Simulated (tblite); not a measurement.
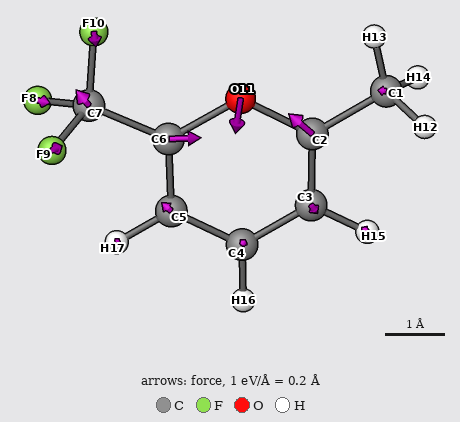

Starting geometry of C7H6F3O (charge +1) with the computed forces as purple arrows. The picture is a ball-and-stick view, seen at a tilt.

The calculation used GFN2-xTB geometry optimisation, gas phase (tblite). 

> Is this structure relaxed? If not, where do the atoms go?

It isn't relaxed: the largest force vector, on O11, is 3.58 eV/Å. The final displacements follow the starting forces only in part (cosine between the two patterns 0.31). Over 36 geometry steps the energy falls by 0.780 eV. The largest move after the best rigid fit is that of F10, 0.37 Å. By element the largest moves are F 0.37 Å, H 0.29 Å, C 0.20 Å, O 0.18 Å. Some distances before and after: C6–O11 1.443 → 1.320 Å, C2–O11 1.429 → 1.317 Å, C7–F10 1.368 → 1.322 Å, C7–F9 1.365 → 1.331 Å. Among the angles between lasting bonds that change: C7–C6–O11 121.4° → 114.6°, C4–C5–C6 121.9° → 117.3°, C2–O11–C6 117.8° → 122.1°.

The GFN2-xTB geometry optimisation behind this (17 atoms in its input) needed 0.27 s on one thread of Arm Neoverse V1, with a peak memory of 0.18 GiB. The host was shared with other jobs.
